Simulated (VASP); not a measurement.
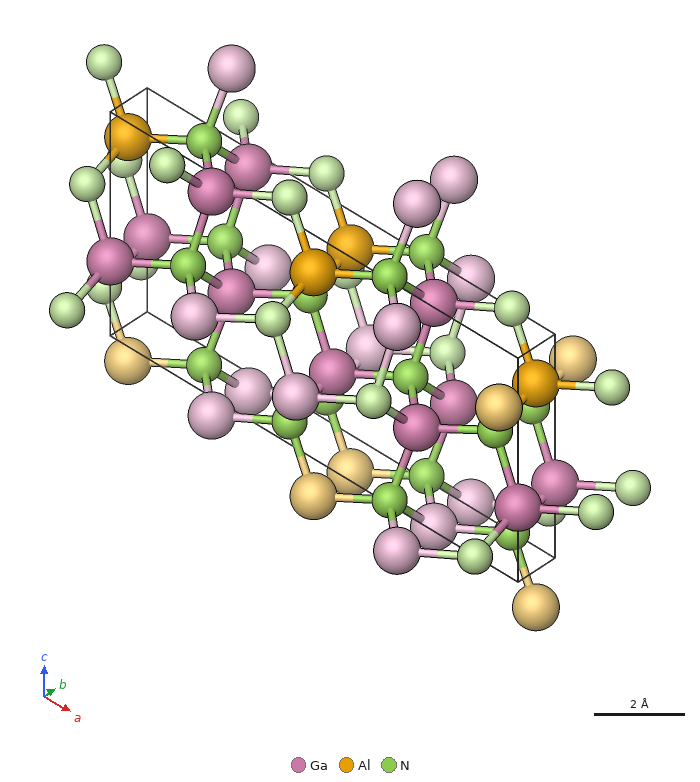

The structure (ball-and-stick view of the cell 2 times as large as that of the calculation, set on its symmetry axes, seen slightly off an axis; neighbours outside the cell are drawn fainter).

Run report: AlGa$_{3}$N$_{4}$, band-structure run (part 1 of 2)

AlGa$_{3}$N$_{4}$ (Cm, 8 atoms in the cell), computed with Kohn-Sham DFT of a periodic cell, PBEsol, VASP PAW PBE potentials, recommended, no spin polarisation (VASP 6.6.1).

**INCAR**
```
PREC     = Accurate       # precision mode
ENCUT    = 200            # plane-wave cutoff, eV
EDIFF    = 1E-7           # SCF threshold, eV
ISMEAR   = 0              # smearing method
SIGMA    = 0.02           # smearing width, eV
LREAL    = F              # projectors in reciprocal space
LASPH    = T              # aspherical terms in the spheres
NELM     = 60             # most SCF steps
ALGO     = Fast           # electronic algorithm
ISIF     = 2              # what is computed and relaxed
LWAVE    = F              # write WAVECAR
LCHARG   = F              # write CHGCAR
GGA      = PS             # functional
NBANDS   = 41             # bands
KPAR     = 2
```

**KPOINTS**
```
regular mesh
0
Gamma
  8 5 8
```

**KPOINTS_OPT**
```
path GXLTWRX1ZGYSW,L1Y,Y1Z
20
line-mode
reciprocal
 0.0000000000  0.0000000000  0.0000000000  G
 0.5486100866  0.0000000000 -0.2743050433  X

 0.5486100866  0.0000000000 -0.2743050433  X
 0.5486100866  0.3541697425 -0.4513899146  L

 0.5486100866  0.3541697425 -0.4513899146  L
 0.5000000000  0.5000000000 -0.5000000000  T

 0.5000000000  0.5000000000 -0.5000000000  T
 0.5000000000  0.5000000000 -0.2500000000  W

 0.5000000000  0.5000000000 -0.2500000000  W
 0.5000000000  0.0000000000  0.0000000000  R

 0.5000000000  0.0000000000  0.0000000000  R
 0.4513899134  0.0000000000  0.2743050433  X1

 0.4513899134  0.0000000000  0.2743050433  X1
 0.0000000000  0.0000000000  0.5000000000  Z

 0.0000000000  0.0000000000  0.5000000000  Z
 0.0000000000  0.0000000000  0.0000000000  G

 0.0000000000  0.0000000000  0.0000000000  G
 0.0000000000  0.6458302575 -0.3229151287  Y

 0.0000000000  0.6458302575 -0.3229151287  Y
 0.0000000000  0.5000000000  0.0000000000  S

 0.0000000000  0.5000000000  0.0000000000  S
 0.5000000000  0.5000000000 -0.2500000000  W

 0.4513899134  0.6458302575 -0.5486100854  L1
 0.0000000000  0.6458302575 -0.3229151287  Y

 0.0000000000  0.3541697425  0.3229151287  Y1
 0.0000000000  0.0000000000  0.5000000000  Z
```

**POSCAR**
```
AlGa3N4                                 
1.0
   -2.9427071418      0.0000000000      0.0000000000
    0.0000000000      5.0895899261      0.0010112237
    1.4713535709     -2.5457396646     -4.7420986831
  Ga              Al              N             
     3     1     4
Direct
     0.7511061069567653    0.4197561697395696    0.5022122339135245
     0.2474959278646432    0.9124134956307335    0.4949918757292809
     0.9993813894050499    0.3319497143089965    0.9987627588100907
     0.5013689415061853    0.8348720984411560    0.0027378630123620
     0.5603077036121877    0.2219065837785499    0.1206154072243760
     0.0562998783574665    0.7284579715913323    0.1125997767149346
     0.8090234978685675    0.1412773955824883    0.6180469957371350
     0.3150165444291426    0.6493665609271673    0.6300330888582852
```

Run on 2 threads of Intel Xeon (Emerald Rapids), 192 GiB of memory available, shared host.

Launched with:
```bash
cat potpaw_PBE.64/Ga_d/POTCAR potpaw_PBE.64/Al/POTCAR potpaw_PBE.64/N/POTCAR > POTCAR
mpirun -np 2 vasp_std > vasp.out
```

**OSZICAR**
```
N       E                     dE             d eps       ncg     rms          rms(c)
DAV:   1     0.356254282119E+03    0.35625E+03   -0.15905E+04  8875   0.132E+03
DAV:   2    -0.134465782071E+02   -0.36970E+03   -0.34655E+03  8250   0.356E+02
DAV:   3    -0.547717995240E+02   -0.41325E+02   -0.40787E+02  9004   0.106E+02
DAV:   4    -0.559902698737E+02   -0.12185E+01   -0.12147E+01  9979   0.196E+01
DAV:   5    -0.560164734099E+02   -0.26204E-01   -0.26191E-01  9348   0.251E+00    0.166E+01
RMM:   6    -0.513625491117E+02    0.46539E+01   -0.80369E+00 11038   0.130E+01    0.954E+00
RMM:   7    -0.509683367952E+02    0.39421E+00   -0.25546E+00 11417   0.554E+00    0.468E+00
RMM:   8    -0.508754498095E+02    0.92887E-01   -0.40203E-01 10116   0.329E+00    0.582E-01
RMM:   9    -0.508596701768E+02    0.15780E-01   -0.42439E-02 11713   0.120E+00    0.219E-01
RMM:  10    -0.508613697151E+02   -0.16995E-02   -0.28114E-02 10745   0.674E-01    0.220E-01
RMM:  11    -0.508601365066E+02    0.12332E-02   -0.45093E-03 11104   0.359E-01    0.411E-02
RMM:  12    -0.508601983494E+02   -0.61843E-04   -0.86544E-04 11627   0.132E-01    0.181E-02
RMM:  13    -0.508602136159E+02   -0.15266E-04   -0.12474E-04 11610   0.490E-02    0.167E-02
RMM:  14    -0.508602069913E+02    0.66246E-05   -0.49119E-05 11461   0.271E-02    0.468E-03
RMM:  15    -0.508602077521E+02   -0.76070E-06   -0.74791E-06 11503   0.124E-02    0.133E-03
RMM:  16    -0.508602078457E+02   -0.93691E-07   -0.20331E-06  9168   0.542E-03    0.130E-03
RMM:  17    -0.508602079174E+02   -0.71635E-07   -0.48312E-07  8027   0.319E-03
   1 F= -.50860208E+02 E0= -.50860208E+02  d E =-.717556E-20
       N       E                     dE             ncg
DAV:   1     0.260285882619E+05   -0.10526E+06     8986
DAV:   2    -0.719361779748E+04   -0.33222E+05     8068
DAV:   3    -0.108917738184E+05   -0.36982E+04     8984
DAV:   4    -0.109978434068E+05   -0.10607E+03     9512
DAV:   5    -0.110007361287E+05   -0.28927E+01     9418
DAV:   6    -0.110008512051E+05   -0.11508E+00    11692
DAV:   7    -0.110008517355E+05   -0.53031E-03     9548
DAV:   8    -0.110008517418E+05   -0.63838E-05     8776
DAV:   9    -0.110008517420E+05   -0.15860E-06     6476
DAV:  10    -0.110008517420E+05   -0.39032E-07     5978
       N       E                     dE             ncg
DAV:   1     0.274383776654E+05   -0.54159E+05     8874
DAV:   2    -0.643926566203E+04   -0.33878E+05     8114
DAV:   3    -0.101521147517E+05   -0.37128E+04     9028
DAV:   4    -0.102604753527E+05   -0.10836E+03     9634
DAV:   5    -0.102633995741E+05   -0.29242E+01     9380
DAV:   6    -0.102635463052E+05   -0.14673E+00    11932
DAV:   7    -0.102635470758E+05   -0.77064E-03     9460
DAV:   8    -0.102635470989E+05   -0.23094E-04     9076
DAV:   9    -0.102635471009E+05   -0.20531E-05     6476
DAV:  10    -0.102635471010E+05   -0.42894E-07     6108
       N       E                     dE             ncg
DAV:   1     0.343093395358E+05   -0.45918E+05     7084
DAV:   2     0.692644775279E+04   -0.27383E+05     6493
DAV:   3     0.391415168784E+04   -0.30123E+04     7184
DAV:   4     0.382587540256E+04   -0.88276E+02     7634
DAV:   5     0.382356128142E+04   -0.23141E+01     7462
DAV:   6     0.382346375935E+04   -0.97522E-01     9418
DAV:   7     0.382346327127E+04   -0.48808E-03     7656
DAV:   8     0.382346326628E+04   -0.49805E-05     7240
DAV:   9     0.382346326615E+04   -0.13862E-06     5184
DAV:  10     0.382346326611E+04   -0.33277E-07     4870
```

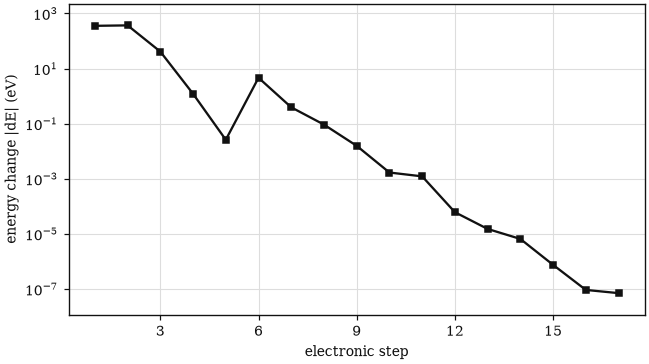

Convergence of the self-consistent field: energy change |dE| against the electronic step. It takes 17 electronic steps. The density is held fixed in the first few steps, and dE rises again when its update begins.

**Parts of OUTCAR**
```
PREC = Accurate
   ENCUT = 200
   EDIFF = 1E-7
   ISMEAR = 0
   LREAL = F
   LASPH = T
   NELM = 60
   ISIF = 2
   GGA = PS

 ion  position               nearest neighbor table
   1  0.751  0.420  0.502-   7 1.80   8 1.80   8 1.80   5 1.81   3 2.91   4 2.92   4 2.92   4 2.92

   2  0.247  0.912  0.495-   7 1.80   7 1.80   8 1.80   6 1.81   4 2.89   4 2.89   3 2.90   4 2.94

   3  0.999  0.332  0.999-   5 1.80   5 1.80   7 1.81   6 1.81   2 2.90   1 2.91   4 2.94   4 2.94
                             4 2.94   4 2.94
   4  0.501  0.835  0.003-   5 1.76   6 1.76   6 1.76   8 1.77   2 2.89   2 2.89   1 2.92   1 2.92
                             1 2.92   3 2.94   3 2.94   2 2.94   3 2.94   3 2.94
   5  0.560  0.222  0.121-   4 1.76   3 1.80   3 1.80   1 1.81
   6  0.056  0.728  0.113-   4 1.76   4 1.76   3 1.81   2 1.81
   7  0.809  0.141  0.618-   2 1.80   2 1.80   1 1.80   3 1.81
   8  0.315  0.649  0.630-   4 1.77   2 1.80   1 1.80   1 1.80

  LATTYP: Found a base centered monoclinic cell.
 ALAT       =    10.7608706805
 B/A-ratio  =     0.2734636656
 C/A-ratio  =     0.4729719534
 COS(beta)  =    -0.4726212786

  Lattice vectors:

 A1 = (  -1.4713535709,  -2.5438502615,   4.7410874594)
 A2 = (   1.4713535709,  -2.5438502615,   4.7410874594)
 A3 = (   0.0000000000,   5.0895899261,   0.0010112237)

Analysis of symmetry for initial positions (statically):
=====================================================================
 Subroutine PRICEL returns:
 Original cell was already a primitive cell.

 Routine SETGRP: Setting up the symmetry group for a
 base centered monoclinic supercell.

 Subroutine GETGRP returns: Found  2 space group operations
 (whereof  2 operations were pure point group operations)
 out of a pool of  4 trial point group operations.

The static configuration has the point symmetry C_1h.

Analysis of symmetry for dynamics (positions and initial velocities):
=====================================================================
 Subroutine PRICEL returns:
 Original cell was already a primitive cell.

 Routine SETGRP: Setting up the symmetry group for a
 base centered monoclinic supercell.

 Subroutine GETGRP returns: Found  2 space group operations
 (whereof  2 operations were pure point group operations)
 out of a pool of  4 trial point group operations.

The dynamic configuration has the point symmetry C_1h.

 Subroutine INISYM returns: Found  2 space group operations
 (whereof  2 operations are pure point group operations),
 and found     1 'primitive' translations

----------------------------------------------------------------------------------------

                                     Primitive cell

  volume of cell :      71.0157

  direct lattice vectors                    reciprocal lattice vectors
    -2.942707142  0.000000000  0.000000000    -0.339823146  0.000020951 -0.105449796
     0.000000000  5.089589926  0.001011224     0.000000000  0.196500443 -0.105488942
     1.471353571 -2.545739665 -4.742098683     0.000000000  0.000041903 -0.210899591

  length of vectors
     2.942707142  5.089590027  5.579710717     0.355808137  0.223025426  0.210899595

  position of ions in fractional coordinates (direct lattice)
     0.751106107  0.419756170  0.502212234
     0.247495928  0.912413496  0.494991876
     0.999381389  0.331949714  0.998762759
     0.501368942  0.834872098  0.002737863
     0.560307704  0.221906584  0.120615407
     0.056299878  0.728457972  0.112599777
     0.809023498  0.141277396  0.618046996
     0.315016544  0.649366561  0.630033089

  ion indices of the primitive-cell ions
   primitive index   ion index
                 1           1
                 2           2
                 3           3
                 4           4
                 5           5
                 6           6
                 7           7
                 8           8

----------------------------------------------------------------------------------------

 KPOINTS: regular mesh

Automatic generation of k-mesh.
 Grid dimensions read from file:
 generate k-points for:    8    5    8

 Generating k-lattice:

  Cartesian coordinates                     Fractional coordinates (reciprocal lattice)
    -0.042477893  0.000002619 -0.013181224     0.125000000  0.000000000  0.000000000
     0.000000000  0.039300089 -0.021097788     0.000000000  0.200000000 -0.000000000
     0.000000000  0.000005238 -0.026362449     0.000000000  0.000000000  0.125000000

  Length of vectors
     0.044476017  0.044605085  0.026362449

  Shift w.r.t. Gamma in fractional coordinates (k-lattice)
     0.000000000  0.000000000  0.000000000

 Subroutine IBZKPT returns following result:
 ===========================================

 Found     93 irreducible k-points:

 Following reciprocal coordinates:
            Coordinates               Weight
  0.000000  0.000000  0.000000      1.000000
  0.125000  0.000000 -0.000000      4.000000
  0.250000  0.000000 -0.000000      4.000000
  0.375000  0.000000 -0.000000      4.000000
  0.500000  0.000000 -0.000000      2.000000
  0.000000  0.200000 -0.000000      2.000000
  0.125000  0.200000 -0.000000      4.000000
  0.250000  0.200000 -0.000000      4.000000
  0.375000  0.200000 -0.000000      4.000000
  0.500000  0.200000 -0.000000      4.000000
 -0.375000  0.200000  0.000000      4.000000
 -0.250000  0.200000  0.000000      4.000000
 -0.125000  0.200000 -0.000000      4.000000
  0.000000  0.400000 -0.000000      2.000000
  0.125000  0.400000 -0.000000      4.000000
  0.250000  0.400000  0.000000      4.000000
  0.375000  0.400000 -0.000000      4.000000
  0.500000  0.400000 -0.000000      4.000000
 -0.375000  0.400000  0.000000      4.000000
 -0.250000  0.400000 -0.000000      4.000000
 -0.125000  0.400000  0.000000      4.000000
  0.000000  0.000000  0.125000      2.000000
  0.125000  0.000000  0.125000      4.000000
  0.250000  0.000000  0.125000      4.000000
 [... further k-points ...]
   k-points           NKPTS =     93   k-points in BZ     NKDIM =     93   number of bands    NBANDS=     41
   number of dos      NEDOS =    301   number of ions     NIONS =      8
   total plane-waves  NPLWV =   9408
   dimension x,y,z NGX =    14 NGY =   24 NGZ =   28
   dimension x,y,z NGXF=    28 NGYF=   48 NGZF=   56
   ions per type =               3   1   4
   NGX,Y,Z   is equivalent  to a cutoff of   7.91,  7.84,  8.34 a.u.
   NGXF,Y,Z  is equivalent  to a cutoff of  15.82, 15.68, 16.69 a.u.
 SYSTEM =  unknown system
   PREC   = accura    normal or accurate (medium, high low for compatibility)
   ISTART =      0    job   : 0-new  1-cont  2-samecut
   ICHARG =      2    charge: 1-file 2-atom 10-const
   ISPIN  =      1    spin polarized calculation?
   LNONCOLLINEAR =      F non collinear calculations
   LSORBIT =      F    spin-orbit coupling
   LASPH  =      T    aspherical Exc in radial PAW
   ENCUT  =  200.0 eV  14.70 Ry    3.83 a.u.   3.39  5.87  6.43*2*pi/ulx,y,z
   NELM   =     60;   NELMIN=  2; NELMDL= -5     # of ELM steps
   EDIFF  = 0.1E-06   stopping-criterion for ELM
   LREAL  =      F    real-space projection
   EDIFFG = 0.1E-05   stopping-criterion for IOM
   NSW    =      0    number of steps for IOM
   IBRION =     -1    ionic relax: 0-MD 1-quasi-New 2-CG
   NFREE  =      0    steps in history (QN), initial steepest desc. (CG)
   ISIF   =      2    stress and relaxation
   ISYM   =      2    0-nonsym 1-usesym 2-fastsym
   POTIM  = 0.5000    time-step for ionic-motion
   TEBEG  =    0.0;   TEEND  =   0.0 temperature during run
   PSTRESS=    0.0 pullay stress
   NELECT =      62.0000    total number of electrons
   NUPDOWN=      -1.0000    fix difference up-down
   EMIN   =  10.00;   EMAX   =-10.00  energy-range for DOS
   EFERMI =   0.00;   METHOD = LEGACY
   ISMEAR =     0;   SIGMA  =   0.02  broadening in eV -4-tet -1-fermi 0-gaus
   EFERMI_NEDOS =   21; number of points for ismear=-14 and -15
   IALGO  =     68    algorithm
   IMIX   =      4    mixing-type and parameters
     AMIX     =   0.40;   BMIX     =  1.00
     AMIX_MAG =   1.60;   BMIX_MAG =  1.00
  volume/ion in A,a.u.               =       8.88        59.90
  Fermi-wavevector in a.u.,A,eV,Ry     =   1.564663  2.956784 33.309361  2.448169
  Thomas-Fermi vector in A             =   2.667253
   LORBIT       =      0    0 simple, 1 ext, 2 COOP (PROOUT), +10 PAW based schemes
   GGA     = PS    functional components
   LHFCALC =     F    Hartree Fock is set to
   AEXX    =    0.0000 exact exchange contribution
   IVDW    =     0    specifies the selected vdW correction
   LEPSILON=     F    determine dielectric tensor
   LRPA    =     F    only Hartree local field effects (RPA)
 non-spin polarized calculation
 RMM-DIIS sequential band-by-band and
```

The PBEsol band structure behind this (8 atoms in its input) took 66 s of wall time on 2 MPI ranks of Intel Xeon Platinum 8559C (Emerald Rapids). The machine was shared with other jobs.
